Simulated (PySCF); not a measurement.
# HBr: basis, grid and Hamiltonian, part 2 of 2

PySCF 2.14.0; each run moves one setting of the base script, with the edits that it forces.

### 6 Density fitting cc-pvdz-jkfit

Run 4 changes density fitting: none → cc-pvdz-jkfit.

File input.py:

```python
from pyscf import gto, scf, cc

mol = gto.M(
    atom='H 0 0 0; Br 0 0 1.435',
    basis='6-31g',
    charge=0,
    spin=0,
    symmetry=True,
    verbose=4,
)
mf = scf.RHF(mol)
mf = mf.density_fit(auxbasis='cc-pvdz-jkfit')
mf.kernel()
mycc = cc.CCSD(mf)
mycc.kernel()
e = mycc.eeccsd(nroots=6)[0]
print('roots (eV) =', (e*27.211386).round(3))
mf.dip_moment()
print('orbital energies (hartree):', mf.mo_energy[..., max(0, mol.nelec[1]-3):mol.nelec[0]+3].round(4))
```

Launch:

```console
$ OMP_NUM_THREADS=1 python input.py
```

Output:

```text
PySCF version 2.14.0

[INPUT] verbose = 4
[INPUT] num. atoms = 2
[INPUT] num. electrons = 36
[INPUT] charge = 0
[INPUT] spin (= nelec alpha-beta = 2S) = 0
[INPUT] symmetry True subgroup None
[INPUT] Mole.unit = angstrom
[INPUT] Symbol           X                Y                Z      unit          X                Y                Z       unit  Magmom
[INPUT]  1 H      0.000000000000   0.000000000000   0.000000000000 AA    0.000000000000   0.000000000000   0.000000000000 Bohr   0.0
[INPUT]  2 Br     0.000000000000   0.000000000000   1.435000000000 AA    0.000000000000   0.000000000000   2.711756988751 Bohr   0.0

nuclear repulsion = 12.9067612419512
point group symmetry = Coov
symmetry origin: [0.         0.         2.63643041]
symmetry axis x: [1. 0. 0.]
symmetry axis y: [0. 1. 0.]
symmetry axis z: [0. 0. 1.]
num. orbitals of irrep A1 = 13
num. orbitals of irrep E1x = 6
num. orbitals of irrep E1y = 6
num. orbitals of irrep E2x = 2
num. orbitals of irrep E2y = 2
number of shells = 13
number of NR pGTOs = 94
number of NR cGTOs = 29
basis = 6-31g
ecp = {}

******** <class 'pyscf.df.df_jk.DFSymAdaptedRHF'> ********
method = DFSymAdaptedRHF
initial guess = minao
damping factor = 0
level_shift factor = 0
DIIS = <class 'pyscf.scf.diis.CDIIS'>
diis_start_cycle = 1
diis_space = 8
diis_damp = 0
SCF conv_tol = 1e-09
SCF conv_tol_grad = None
SCF max_cycles = 50
direct_scf = False
Freeze 0 electrons in irreps []
    36 free electrons in irreps A1 E1x E1y E2x E2y
Set gradient conv threshold to 3.16228e-05
Initial guess from minao.
******** <class 'pyscf.df.df.DF'> ********
auxbasis = cc-pvdz-jkfit
init E= -2570.74492159793
HOMO (E1y) = -0.4063663611216  LUMO (A1) = 0.0831672378644956  gap/eV = 13.32089
cycle= 1 E= -2571.91960124901  delta_E= -1.17  |g|= 0.203  |ddm|= 1.07
HOMO (E1y) = -0.415434279089623  LUMO (A1) = 0.118273709546449  gap/eV = 14.52293
cycle= 2 E= -2571.93684430764  delta_E= -0.0172  |g|= 0.0679  |ddm|= 0.432
HOMO (E1y) = -0.43665764967174  LUMO (A1) = 0.126713888517928  gap/eV = 15.33012
cycle= 3 E= -2571.93750947043  delta_E= -0.000665  |g|= 0.0179  |ddm|= 0.082
HOMO (E1y) = -0.436278576603647  LUMO (A1) = 0.132188613017454  gap/eV = 15.46878
cycle= 4 E= -2571.93756306898  delta_E= -5.36e-05  |g|= 0.00266  |ddm|= 0.0242
HOMO (E1y) = -0.43540787600725  LUMO (A1) = 0.133560292364399  gap/eV = 15.48241
cycle= 5 E= -2571.93756782791  delta_E= -4.76e-06  |g|= 0.000476  |ddm|= 0.00976
HOMO (E1y) = -0.435683155071942  LUMO (A1) = 0.133452017594909  gap/eV = 15.48696
cycle= 6 E= -2571.93756794179  delta_E= -1.14e-07  |g|= 7.66e-05  |ddm|= 0.00125
HOMO (E1y) = -0.435658068095315  LUMO (A1) = 0.13347422493547  gap/eV = 15.48688
cycle= 7 E= -2571.93756794472  delta_E= -2.93e-09  |g|= 1.02e-05  |ddm|= 0.000177
HOMO (E1y) = -0.435659465660692  LUMO (A1) = 0.133474007053788  gap/eV = 15.48691
cycle= 8 E= -2571.93756794479  delta_E= -7.28e-11  |g|= 3.85e-07  |ddm|= 4.7e-05
HOMO (E1y) = -0.435659412455563  LUMO (A1) = 0.133474020441249  gap/eV = 15.48691
Extra cycle  E= -2571.93756794479  delta_E= 1.36e-12  |g|= 9.38e-08  |ddm|= 1.13e-06
converged SCF energy = -2571.93756794479

******** <class 'pyscf.cc.dfccsd.RCCSD'> ********
CC2 = 0
CCSD nocc = 18, nmo = 29
max_cycle = 50
direct = 0
conv_tol = 1e-07
conv_tol_normt = 1e-05
diis_space = 6
diis_start_cycle = 0
diis_start_energy_diff = 1e+09
Init t2, MP2 energy = -2572.14702945374  E_corr(MP2) -0.209461508947339
Init E_corr(RCCSD) = -0.209461508947343
cycle = 1  E_corr(RCCSD) = -0.201202061995432  dE = 0.00825944695  norm(t1,t2) = 0.0319618
cycle = 2  E_corr(RCCSD) = -0.205775862567833  dE = -0.00457380057  norm(t1,t2) = 0.0108473
cycle = 3  E_corr(RCCSD) = -0.206182337450794  dE = -0.000406474883  norm(t1,t2) = 0.00434026
cycle = 4  E_corr(RCCSD) = -0.206525204134803  dE = -0.000342866684  norm(t1,t2) = 0.000684519
cycle = 5  E_corr(RCCSD) = -0.206511644363108  dE = 1.35597717e-05  norm(t1,t2) = 0.000159664
cycle = 6  E_corr(RCCSD) = -0.206509779778855  dE = 1.86458425e-06  norm(t1,t2) = 2.031e-05
cycle = 7  E_corr(RCCSD) = -0.206510134369328  dE = -3.54590473e-07  norm(t1,t2) = 3.89195e-06
cycle = 8  E_corr(RCCSD) = -0.206510080181549  dE = 5.41877794e-08  norm(t1,t2) = 7.08609e-07
RCCSD converged
E(RCCSD) = -2572.144078024974  E_corr = -0.2065100801815488

******** <class 'pyscf.cc.eom_rccsd.EOMEESinglet'> ********
max_space = 20
max_cycle = 50
conv_tol = 1e-07
partition = None
EOM-CCSD root 0 E = 0.2631891891361944  qpwt = 0.948159  conv = True

******** <class 'pyscf.cc.eom_rccsd.EOMEETriplet'> ********
max_space = 20
max_cycle = 50
conv_tol = 1e-07
partition = None
EOM-CCSD root 0 E = 0.2416743922836462  qpwt = 0.95955  conv = True

******** <class 'pyscf.cc.eom_rccsd.EOMEESpinFlip'> ********
max_space = 20
max_cycle = 50
conv_tol = 1e-07
partition = None
EOM-CCSD root 0 E = 0.2416742757990623  qpwt = 0.959552  conv = True
EOM-CCSD root 1 E = 0.2416742757990673  qpwt = 0.959552  conv = True
roots (eV) = [6.576 6.576 6.576 6.576 6.576 7.162]
Dipole moment(X, Y, Z, Debye):  0.00000,  0.00000, -1.43287
orbital energies (hartree): [-0.5758 -0.4357 -0.4357  0.1335  0.396   0.4532]
```

It took 3.5 s on 1 thread of Arm Neoverse V2, shared host.

Result: E(SCF) = -2571.937568 Eh (+18.5624 eV from the base), 8 cycles, E(CCSD) − E(SCF) = -0.20651 Eh, μ = 1.43 D, excitation roots 6.576, 6.576, 6.576, 6.576, 6.576 eV.

Fitting should move the energy by under a millihartree an atom: this set doesn't cover the cores, and the row isn't comparable.

### 7 Comparison

The summary covers parts 1 to 2.

```
                          run  E(SCF) (hartree)  from base (eV)  cycles  gap (eV)  SCF dipole (D)  functions                                    after the SCF
                         base      -2572.619725               0       8     15.48            1.42         29   CCSD correlation -5.388 eV, first root 6.57 eV
                     6-311g**      -2572.955147         -9.1273       9     14.66            1.16         50  CCSD correlation -13.886 eV, first root 6.29 eV
             spin-free X2C on      -2597.309154       -671.8336       8     15.46            1.41         29   CCSD correlation -5.318 eV, first root 6.52 eV
       Cartesian functions on      -2572.623710         -0.1084       8     15.48            1.43         31   CCSD correlation -6.171 eV, first root 6.56 eV
density fitting cc-pvdz-jkfit      -2571.937568        +18.5624       8     15.49            1.43         29   CCSD correlation -5.619 eV, first root 6.58 eV
```

Wall time on 1 thread of Arm Neoverse V2, shared host, start-up included: base 2.6 s; 6-311g** 29 s; spin-free X2C on 2.8 s; Cartesian functions on 3.2 s; density fitting cc-pvdz-jkfit 3.5 s.

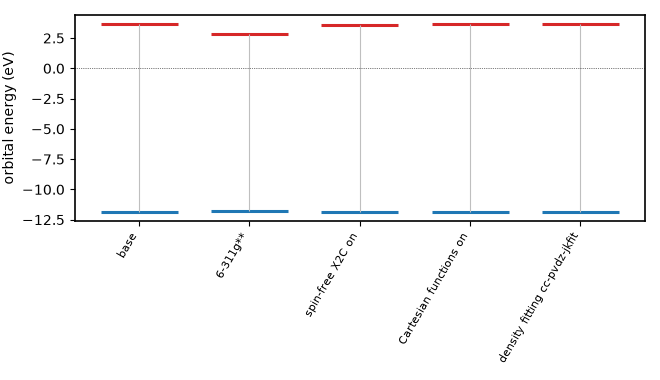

Frontier levels by run: filled blue, empty red.

**Reading.** The largest comparable shift of the SCF energy, -671.834 eV, comes with the run “spin-free X2C on”. 6-311g** (50 functions) gives an energy 9.13 eV lower than 6-31g (29). Scalar relativity lowers the total energy by 671.83 eV, nearly all of it in the inner shells; a basis contracted without relativity catches only part of it. The dearest run is “6-311g**”, at 29 s against 2.6 s.
